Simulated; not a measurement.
# From PBE to G0W0: GaS/GaS (GaSe type bilayer)

Wanted: the gap of GaS/GaS (GaSe type bilayer) with a many-body correction, and the time that it takes.

Program: an electronic-structure code. Level of theory: PBE, then G0W0 on it, plane waves, PAW. Results are calculated unless marked as measured.

**1. The starting structure**

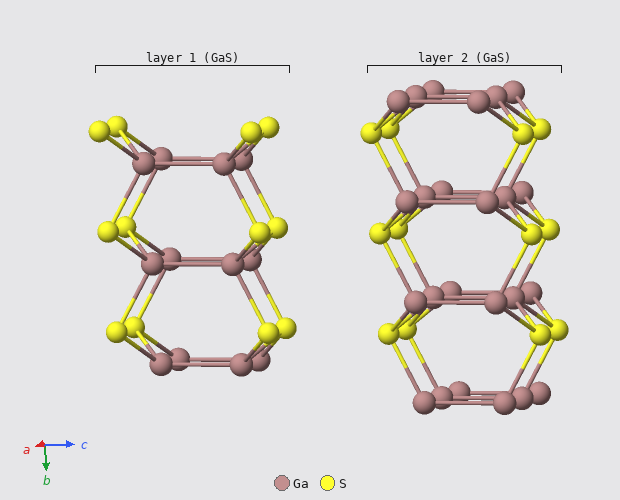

The cell as given, from the side, with the c axis across the page (gallium pink, sulfur yellow). 2×3×1 cells are drawn. Some periodic images of atoms are drawn too.

The cell holds 8 atoms: 4 Ga and 4 S. Its edges and angles: a = 3.591 Å, b = 3.591 Å, c = 49.100 Å, α = 90.0°, β = 90.0°, γ = 120.0°. Regions: layer 1 (GaS), 4 atoms (2 Ga and 2 S); layer 2 (GaS), 4 atoms (2 Ga and 2 S). Vacuum lies along c.

The structure was relaxed with PBE-D3(BJ). The runs that relaxed it are not among those shown. The Coulomb interaction is cut off across the vacuum.

**2. Bands along the symmetry lines**

Levels along a band path and on the mesh show where this functional puts the band edges.

This step: DFT, PBE, plane waves, PAW; PAW set soft_1.

The input, input.yaml:

```yaml
crystal:
  lattice:
    - [3.5909812061, 0.0, 0.0]
    - [-1.795490603, 3.109880949, 0.0]
    - [0.0, 0.0, 49.1]
  atoms:
    - { symbol: Ga, position: [0.3333333333, 0.6666666667, 0.4404064274] }
    - { symbol: Ga, position: [0.3333333333, 0.6666666667, 0.3905247651] }
    - { symbol: S, position: [0.6666666667, 0.3333333333, 0.4626274404] }
    - { symbol: S, position: [0.6666666667, 0.3333333333, 0.3682742222] }
    - { symbol: Ga, position: [0.0, 0.0, 0.6094752349] }
    - { symbol: Ga, position: [0.0, 0.0, 0.5595935726] }
    - { symbol: S, position: [0.6666666667, 0.3333333333, 0.6317257778] }
    - { symbol: S, position: [0.6666666667, 0.3333333333, 0.5373725596] }
  periodic: [true, true, false]
kpoints:
  mp_grid: { grid: [6, 6, 1] }
  band_path:
    path:
      - [0, 0, 0]
      - [0.5, 0, 0]
      - [0.3333333333333, 0.3333333333333, 0]
      - [0, 0, 0]
    npoints: 10
hamiltonian:
  xc: pbe
  pseudopotentials: { kind: paw, paw: { folder: soft_1 } }
scf:
  occupations: { method: fermi_dirac, width: 0.02 }
  n_extra_bands: 6
output:
  eigenvalues: true
  write_density: true
  write_potential: true
  elf: true
  volumetric_format: npy
```

On the command line:

```
$ dft run input.yaml --threads 4 --pin off --max-ram 17510MiB --backend cpu --events-out ev --progress --plain --runs-dir out
```

Numbers of over 12 decimals in the logs are rounded to 6 here.

Output:

```text
scf.n_extra_bands = 6 over 38 filled bands (N_el = 76.0): the run solves 44 bands
Engine: dft, aarch64-unknown-linux-gnu
Pseudopotentials: kind: paw
Pseudopotential: Ga, paw, valence charge 13, recommended cutoff 420 eV (normal), soft_1/Ga.paw
Pseudopotential: S, paw, valence charge 6, recommended cutoff 420 eV (normal), soft_1/S.paw
Functional definition: PBE
  parameter kappa = 0.804
  parameter beta = 0.066725
  exchange = pbe_x(kappa = kappa, mu = beta*pi^2/3)
  correlation = pbe_c(beta = beta)
Crystal: 8 atoms, lattice volume = 548.325 Å³
Basis set: ecut = 420 eV, 10533 PW (Γ)
Bands: 44, of which v1, the nominal top of the filled ones, is band 38 counted from 1 (37 counted from 0)
Symmetry: 12 space group operations
Space group: P-3m1 (ITA 164), of the structure as read, at distance tolerance 8.2e-5 Å
k-points: 7 of 36
Non-local potential: Ga, projectors of the file, l = 0: 2, l = 1: 2, l = 2: 3, l = 3: 1
Non-local potential: S, projectors of the file, l = 0: 2, l = 1: 2, l = 2: 1
PAW form: soft (Blöchl's): semilocal exchange-correlation on the pseudo side does not see the compensation charge
PAW one-centre angular grid: Ga, 590 points (default); XC on 64 Gauss nodes
PAW one-centre angular grid: S, 110 points (default); XC on 64 Gauss nodes
Initial density: superposition of atomic densities (neutral atoms: chi_scale 0, normalization atom)
Initial wavefunctions: pseudopotential atomic-orbital guess
Functional: x = pbe(κ = 0.804, μ = 0.219515), c = pbe(β = 0.066725)
SCF iter   1: F=—  HF=-18746.431055 eV  |F-HF|=—  |Δ(HF+E_count)|=         —  Δρ=2.46e-2  dr2=3.80e0  ethr=3.10e-3  ⟨swp⟩=12.4  Hψ=1845  notcnv=0
preconditioner: auto → Resta (q_TF=auto, 1.963 Å⁻¹)  ε∞=2.1  [insulator: Δε(μ)=2.436 eV  Ē_g=13.327 eV  σ=0.020 eV  W_gap=1.00  n_scr=30 (ndim 8)  ℏωp=13.8 eV  f_vac=0.661  D(μ)=0.00/eV (n_scr^D=0)  ε∞_Penn≈2.1  vacuum switching on, ρ_ref=1.3e-2 e/Å³]
SCF iter   2: F=—  HF=-18745.609146 eV  |F-HF|=—  |Δ(HF+E_count)|=   8.22e-1  Δρ=1.30e-2  dr2=7.34e-1  ethr=3.10e-3  ⟨swp⟩=5.0  Hψ=810  notcnv=0  defer=14
SCF iter   3: F=—  HF=-18745.557940 eV  |F-HF|=—  |Δ(HF+E_count)|=   5.12e-2  Δρ=5.63e-3  dr2=1.67e-1  ethr=9.66e-4  ⟨swp⟩=4.3  Hψ=666  notcnv=0  defer=14
SCF iter   4: F=—  HF=-18745.546394 eV  |F-HF|=—  |Δ(HF+E_count)|=   1.15e-2  Δρ=1.57e-3  dr2=9.40e-3  ethr=2.20e-4  ⟨swp⟩=3.7  Hψ=732  notcnv=0  defer=14
SCF iter   5: F=—  HF=-18745.547026 eV  |F-HF|=—  |Δ(HF+E_count)|=   6.33e-4  Δρ=3.40e-4  dr2=5.77e-4  ethr=1.24e-5  ⟨swp⟩=2.6  Hψ=665  notcnv=0  defer=14
SCF iter   6: F=—  HF=-18745.546869 eV  |F-HF|=—  |Δ(HF+E_count)|=   1.57e-4  Δρ=1.50e-4  dr2=2.43e-4  ethr=7.59e-7  ⟨swp⟩=3.0  Hψ=759  notcnv=0  defer=14
SCF iter   7: F=—  HF=-18745.546983 eV  |F-HF|=—  |Δ(HF+E_count)|=   1.14e-4  Δρ=9.29e-5  dr2=3.33e-4  ethr=3.20e-7  ⟨swp⟩=3.1  Hψ=618  notcnv=0  defer=14
SCF iter   8: F=—  HF=-18745.546956 eV  |F-HF|=—  |Δ(HF+E_count)|=   2.71e-5  Δρ=2.52e-5  dr2=1.16e-5  ethr=3.20e-7  ⟨swp⟩=2.7  Hψ=408  notcnv=0  defer=14
SCF iter   9: F=—  HF=-18745.546978 eV  |F-HF|=—  |Δ(HF+E_count)|=   2.22e-5  Δρ=1.47e-5  dr2=1.14e-6  ethr=1.53e-8  ⟨swp⟩=3.3  Hψ=703  notcnv=0  defer=14
SCF iter  10: F=-18745.546978 eV  HF=-18745.546978 eV  |F-HF|=3.20e-8  |Δ(HF+E_count)|=   2.34e-7  Δρ=2.58e-6  dr2=4.60e-8  ethr=1.32e-10  ⟨swp⟩=14.6  Hψ=1739  notcnv=0
SCF 1 converged in 10 iterations: F = -18745.546978 eV  dr2 = 4.60e-8
  greatest PAW one-centre occupation: 0.995 electrons in one spin orbital (limit 2), on the Ga atom at site 4 (counted from 0), in its partial waves of l = 2
NSCF: frozen V_eff on 31 k-points
WARN: The output density's exchange-correlation potential varies sharply where the density is thin. Do not read a vacuum level from v_tot or v_xc, or from such a field of the output density. On a cell that repeats whose density bears no net charge and no dipole along the vacuum's axis use v_es (v_loc + v_h of the components); under efield.dipole_correction with no amplitude use v_es + v_field, which holds any externa [...]
SCF converged after 10 iterations
Free energy (F): -18745.546978 eV
Harris-Foulkes:  -18745.546978 eV  (|F-HF|=3.20e-8)
Internal energy: -18745.546978 eV  (E = F + TS)
E sigma→0 (E₀):  -18745.546978 eV
Fermi energy:    -4.925232 eV
--- Per-component energies (eV) ---
  E_band       = -1218.481763
  E_kinetic    = 867.667016
  E_local      = -340609.096377  (includes V_loc(G=0)·N_el)
  E_nonlocal   = -233.469855
  E_hartree    = 170488.055197
  E_xc         = -607.491139
  E_vxc        = -552.668788  (∫ρ·V_xc dr)
  E_paw        = -10400.442747  (= ΣΔE_a)
  E_vpaw       = -1667.039860  (= ΣTr[D̂ρ^β])
  E_aug_tail   = -0.000837  (compensation charges beyond the density's cutoff)
  E_ewald      = 161749.231766
  E_smearing   = -0.000000  (= −TS)
  E_closure    = 0.000000  (closes the sum)
  Σ components = -18745.546978   (vs F -18745.546978, Δ=0.00e0)
--- Band table (eV; the first three rows and the last of 7) ---
  k-point 0: bands = [... 34 lower, -6.9800, -6.9800, -6.6123, -6.1023, -3.7567, -3.5081, -2.6287, -2.5739, ... 2 higher]
  k-point 1: bands = [... 34 lower, -7.3542, -7.3308, -6.4560, -6.0510, -2.7803, -2.6332, -2.3795, -2.3202, ... 2 higher]
  k-point 2: bands = [... 34 lower, -7.9339, -7.9083, -6.8035, -6.5836, -3.5808, -3.4279, -3.0471, -3.0212, ... 2 higher]
  k-point 6: bands = [... 34 lower, -7.9621, -7.6260, -7.6260, -7.6225, -3.5347, -3.5347, -2.3816, -2.3816, ... 2 higher]
```

The job ended after 18 s (4 threads of Arm Neoverse N1, shared host; peak memory 1 GiB; 71 s of CPU time).

Numbers from this step:

```yaml
filled_bands: 38
gap: 2.227 eV
valence_top_at: k = (0.067, 0.067, 0.000)
conduction_bottom_at: M
least_direct_gap: 2.346 eV
cell_height: 49.10 Å
thickness_between_outer_atoms: 12.94 Å
ionisation_potential_top_face: 6.040 eV
electron_affinity_top_face: 3.813 eV
```

Over mesh and path the gap is 2.227 eV, from k = (0.067, 0.067, 0.000) to k = (0.500, 0.000, 0.000). The least direct gap found is 2.346 eV, at k = Γ. On the 6×6×1 mesh alone the same run gives 2.238 eV, so that mesh misses an edge of PBE: 2.238 − 2.227 = +0.011 eV. The program's warnings for this run: xc potential rough in thin density.

The electronic bands at the labelled points (eV, zero at the top of the highest nominally filled band):

| point | band 35 | band 36 | band 37 | band 38 | band 39 | band 40 | band 41 | band 42 |
| --- | --- | --- | --- | --- | --- | --- | --- | --- |
| Γ | -0.94 | -0.94 | -0.57 | -0.06 | 2.28 | 2.53 | 3.41 | 3.47 |
| M | -2.12 | -1.90 | -1.45 | -1.38 | 2.23 | 2.36 | 2.53 | 2.61 |
| K | -1.92 | -1.59 | -1.59 | -1.58 | 2.50 | 2.50 | 3.66 | 3.66 |
| Γ | -0.94 | -0.94 | -0.57 | -0.06 | 2.28 | 2.53 | 3.41 | 3.47 |

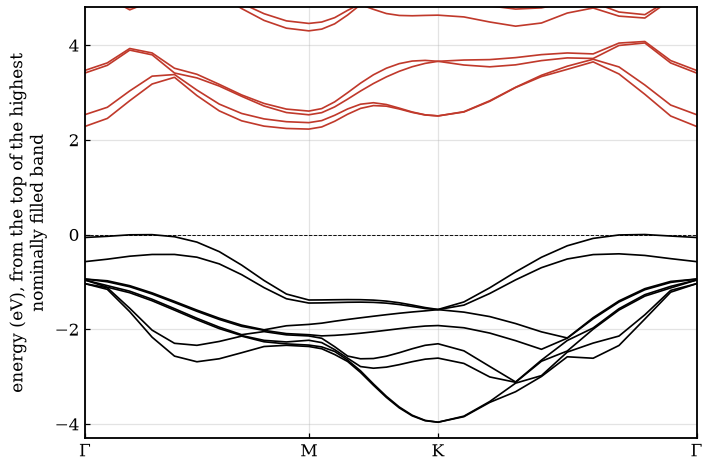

Electronic bands along the path; lines of filled and empty bands in two colours.

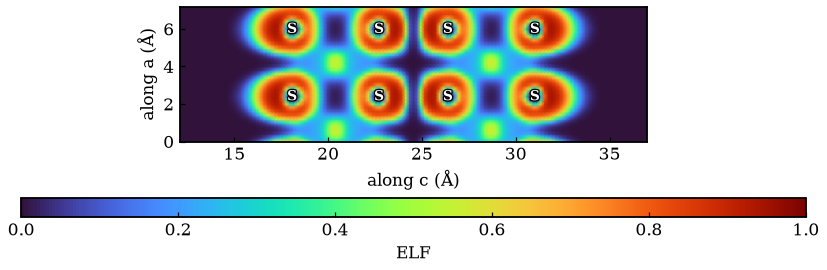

ELF in the ca plane at fractional y = 0.333, with atoms of S within 0.2 Å of it. It is the smooth field of the valence electrons, not physical close to the nuclei. The far vacuum is left out of the map.

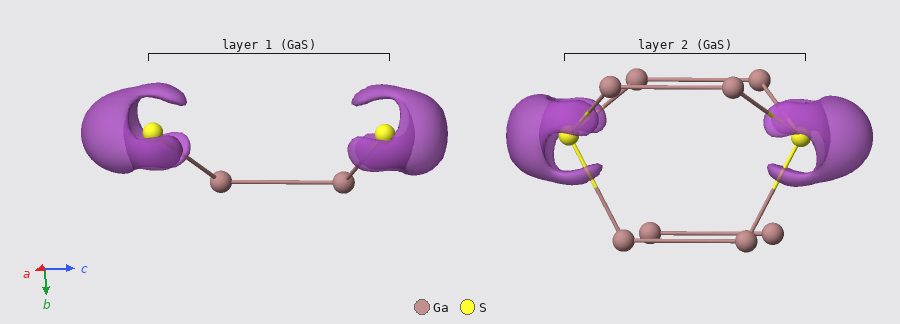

Surface of ELF = 0.85.

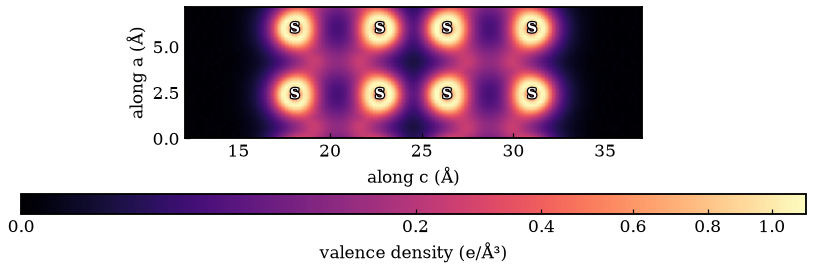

Valence density in the ca plane at fractional y = 0.333, with atoms of S within 0.2 Å of it. It is the smooth field of the valence electrons, not physical close to the nuclei. The colour scale is stretched toward low values. The far vacuum is left out of the map.

**3. G0W0 on the 6×6×1 mesh**

G0W0 replaces the xc potential by a self-energy built once from the orbitals of the start. Levels are corrected in the window of bands that the input names, at points of the mesh.

This step: G0W0 on PBE, plane waves, PAW; PAW set soft_1.

input.yaml, the sections that differ from step 2:

```yaml
kpoints:
  mp_grid: { grid: [6, 6, 1] }
scf:
  occupations: { method: fixed }
  convergence: { dr2_threshold: 1.0e-10 }
gw:
  n_empty_bands: 507
  ecut_chi: 55.0
  qp_bands: [v2, c2]
  qp_kpoints: band_edges
  screening: { model: contour_deformation }
# crystal, hamiltonian: as in step 2
# output: removed
```

Output:

```text
[...]
Crystal: 8 atoms, lattice volume = 548.325 Å³
Basis set: ecut = 420 eV, 10533 PW (Γ)
Bands: 46, of which v1, the nominal top of the filled ones, is band 38 counted from 1 (37 counted from 0)
Symmetry: 12 space group operations
[...]
k-points: 7 of 36
[...]
SCF iter   1: F=—  HF=-18746.427304 eV  |F-HF|=—  |Δ(HF+E_count)|=         —  Δρ=2.46e-2  dr2=3.79e0  ethr=3.10e-3  ⟨swp⟩=7.0  Hψ=1479  notcnv=0  defer=39
[...]
SCF iter  13: F=-18745.546978 eV  HF=-18745.546978 eV  |F-HF|=1.82e-10  |Δ(HF+E_count)|=  1.96e-10  Δρ=5.41e-8  dr2=1.82e-11  ethr=1.00e-12  ⟨swp⟩=3.6  Hψ=967  notcnv=0
SCF 1 converged in 13 iterations: F = -18745.546978 eV  dr2 = 1.82e-11
[...]
NSCF: frozen V_eff on 7 k-points
G₀W₀ screening: q 1/7
[... further progress lines ...]
SCF converged after 13 iterations
Free energy (F): -18745.546978 eV
[...]
Internal energy: -18745.546978 eV  (E = F + TS)
E sigma→0 (E₀):  -18745.546978 eV
Fermi energy:    -6.051063 eV
[...]
--- Band table (eV; the first three rows and the last of 7) ---
  k-point 0: bands = [... 34 lower, -6.9800, -6.9800, -6.6124, -6.1024, -3.7568, -3.5081, -2.6288, -2.5740, ... 4 higher]
  k-point 1: bands = [... 34 lower, -7.3543, -7.3309, -6.4560, -6.0511, -2.7803, -2.6332, -2.3795, -2.3203, ... 4 higher]
  k-point 2: bands = [... 34 lower, -7.9339, -7.9083, -6.8035, -6.5836, -3.5809, -3.4279, -3.0471, -3.0213, ... 4 higher]
  k-point 6: bands = [... 34 lower, -7.9622, -7.6261, -7.6261, -7.6225, -3.5347, -3.5347, -2.3817, -2.3817, ... 4 higher]
  ° read free of the cell's end (the report's vacuum.weakly_bound_levels)
--- G₀W₀: contour deformation, 6 samples at zero and on the imaginary axis and 2 off it, 36 q-points, 507 empty bands' worth ---
  eigenvalues of the whole cell's RPA ε∞ on this k-mesh (on a slab, of 1 + 4πα/V) = 1.2522, 2.8613, 2.8613; static W/v taken at q = 0 is 0.477820
  bands read: the sum over 545 bands ends inside a degenerate multiplet in 1 slot, whose members it reads at an even weight; the widest, k=0: bands 545 to 546 (counted from 1) at 1/2 each
  gw.qp_kpoints: band_edges: 7 of 7 stored k-points solved, in 2 passes; an edge of the gap read off the rows below is read off those points alone
    ik  band        ε_KS         Σx   Σc(E_QP)       V_xc       Z   E_QP_lin       E_QP  E_QP is
     0    37     -6.6124   -16.1984     1.7943   -13.7646  0.7606    -7.2590    -7.2518  root
     0    38     -6.1024   -16.7661     1.6511   -14.6000  0.7642    -6.6213    -6.6175  root
     0    39     -3.7568   -10.0703    -3.3682   -14.3010  0.7889    -2.8845    -2.8943  root
     0    40     -3.5081   -10.3371    -3.4518   -14.7290  0.7841    -2.5554    -2.5681  root
     1    37     -6.4560   -16.4717     1.7800   -14.0886  0.7621    -7.0651    -7.0591  root
     1    38     -6.0511   -16.9968     1.6846   -14.8005  0.7645    -6.5665    -6.5627  root
     1    39     -2.7803   -10.4794    -3.5696   -15.0387  0.7769    -1.7745    -1.7906  root
     1    40     -2.6332   -10.5174    -3.6346   -15.1821  0.7743    -1.5845    -1.6032  root
     2    37     -6.8035   -16.6359     1.8236   -14.2214  0.7599    -7.4005    -7.3945  root
     2    38     -6.5836   -16.7873     1.7388   -14.5042  0.7624    -7.1326    -7.1279  root
     2    39     -3.5809    -7.5905    -3.3743   -11.5052  0.7918    -3.0364    -3.0404  root
     2    40     -3.4279    -7.9009    -3.3941   -11.8820  0.7883    -2.8360    -2.8410  root
     3    37     -7.4867   -16.0484     1.8902   -13.5096  0.7566    -8.1437    -8.1352  root
     3    38     -7.4225   -16.0199     1.8730   -13.5131  0.7576    -8.0643    -8.0564  root
     3    39     -3.8132    -8.2058    -3.2507   -11.9603  0.7900    -3.3061    -3.3094  root
     3    40     -3.6768    -8.5541    -3.2505   -12.3801  0.7868    -3.0968    -3.1014  root
     4    37     -6.5565   -16.7573     1.8034   -14.3749  0.7613    -7.1411    -7.1356  root
     4    38     -6.2774   -17.0935     1.7350   -14.8388  0.7634    -6.8012    -6.7971  root
     4    39     -2.5508    -8.1288    -3.5386   -12.3116  0.7805    -1.8994    -1.9065  root
     4    40     -2.4848    -8.2788    -3.5725   -12.5201  0.7780    -1.8080    -1.8160  root
     5    37     -7.2339   -16.3488     1.8664   -13.8615  0.7587    -7.8619    -7.8548  root
     5    38     -7.1057   -16.5003     1.8466   -14.0594  0.7599    -7.7062    -7.7000  root
     5    39     -3.2051    -8.1899    -3.2980   -11.9967  0.7836    -2.6925    -2.6963  root
     5    40     -3.1361    -8.3395    -3.2943   -12.1587  0.7822    -2.6071    -2.6112  root
     6    37     -7.6261   -15.8814     1.7959   -13.4343  0.7626    -8.2851    -8.2773  root
     6    38     -7.6225   -18.1349     2.6462   -14.9204  0.7369    -8.1984    -8.1909  root
     6    39     -3.5347    -7.3592    -3.2510   -11.0448  0.7883    -3.0974    -3.1001  root
     6    40     -3.5347    -7.3592    -3.2510   -11.0448  0.7883    -3.0974    -3.1001  root
```

The job ended after 12 min (4 threads; peak memory 4.4 GiB; 45 min of CPU time).

This step gave:

```yaml
bands_summed: 545
plane_waves_in_the_screening_matrix: 503
q_points_in_the_mesh: 36
g0w0_gap_over_the_corrected_points: 3.253 eV
k_of_the_valence_top: 0, 0.1667, 0
k_of_the_conduction_bottom: 0, -0.5, 0
starting_gap_on_the_mesh: 2.238 eV
z_at_the_valence_top: 0.7645
z_at_the_conduction_bottom: 0.7900
least_direct_g0w0_gap_over_the_corrected_points: 3.723 eV
```

Over all 7 irreducible mesh points the G0W0 gap is 3.253 eV, from k = (0.000, 0.167, 0.000) to k = (0.000, -0.500, 0.000). The PBE gap of this run on the mesh is 2.238 eV. The two states that bound the G0W0 gap lie that far apart at the start, so the correction of the gap is 3.253 − 2.238 = +1.015 eV.

Labels follow the order of the start: v1 is the top filled band, c1 the lowest empty one; levels that stay degenerate share a row, the window can cut a multiplet, doubted levels are not marked in this list, bands outside the window were not corrected, and the list may be a part of the corrected levels. The levels before and after the correction (eV, zero at the valence-band top of each column):

|  | conduction bottom | valence top |
| --- | --- | --- |
| Kohn-Sham | 2.24 | 0.00 |
| G0W0 | 3.25 | 0.00 |

|  | level | occupation | energy (eV) |
| --- | --- | --- | --- |
| Kohn-Sham | (0 0.167 0) v2 | 2 | -0.405 |
| Kohn-Sham | (0 0.167 0) v1 | 2 | 0.000 |
| Kohn-Sham | (0 0.167 0) c1 | 0 | 3.271 |
| Kohn-Sham | (0 0.167 0) c2 | 0 | 3.418 |
| Kohn-Sham | (0 -0.5 0) v2 | 2 | -1.436 |
| Kohn-Sham | (0 -0.5 0) v1 | 2 | -1.371 |
| Kohn-Sham | (0 -0.5 0) c1 | 0 | 2.238 |
| Kohn-Sham | (0 -0.5 0) c2 | 0 | 2.374 |
| G0W0 | (0 0.167 0) v2 | 2 | -0.496 |
| G0W0 | (0 0.167 0) v1 | 2 | 0.000 |
| G0W0 | (0 0.167 0) c1 | 0 | 4.772 |
| G0W0 | (0 0.167 0) c2 | 0 | 4.959 |
| G0W0 | (0 -0.5 0) v2 | 2 | -1.572 |
| G0W0 | (0 -0.5 0) v1 | 2 | -1.494 |
| G0W0 | (0 -0.5 0) c1 | 0 | 3.253 |
| G0W0 | (0 -0.5 0) c2 | 0 | 3.461 |

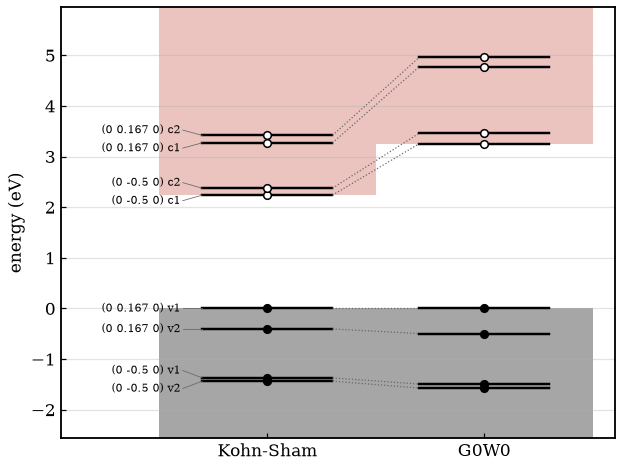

Levels before and after the correction. Shaded: valence and conduction bands. Filled marks are occupied levels, open marks empty ones.

The parts of the quasiparticle energy for the two states that bound the G0W0 gap, in eV on the run's own scale (QP = start + Σx + Σc − Vxc, with Σc at the quasiparticle energy):

| edge | k | band | start | Σx | Σc | Vxc | Z | QP |
| --- | --- | --- | --- | --- | --- | --- | --- | --- |
| valence top | (0.000, 0.167, 0.000) | 38 | −6.051 | −16.997 | 1.685 | −14.800 | 0.764 | −6.563 |
| conduction bottom | (0.000, -0.500, 0.000) | 39 | −3.813 | −8.206 | −3.251 | −11.960 | 0.790 | −3.309 |

[end of part 1 of 2]

[Paths, hosts, dates, memory and timing lines, banners, echoed tables and standing remarks are left out of the program output.]

[Logs are printed without paths, hosts, clocks, repeated set-up lines and the standing remarks that a program may print on its own settings, such as how far it seeks lower states.]

[Runs of the session that timed out or met a known fault of the program may be left out.]

[Cells called generated may have been cut or substituted from an entry of the Crystallography Open Database or the Materials Project.]

[Hosts, paths, dates, database ids (printed as entryN), source tags and the programs' standing remarks are cut or masked in the printed files.]
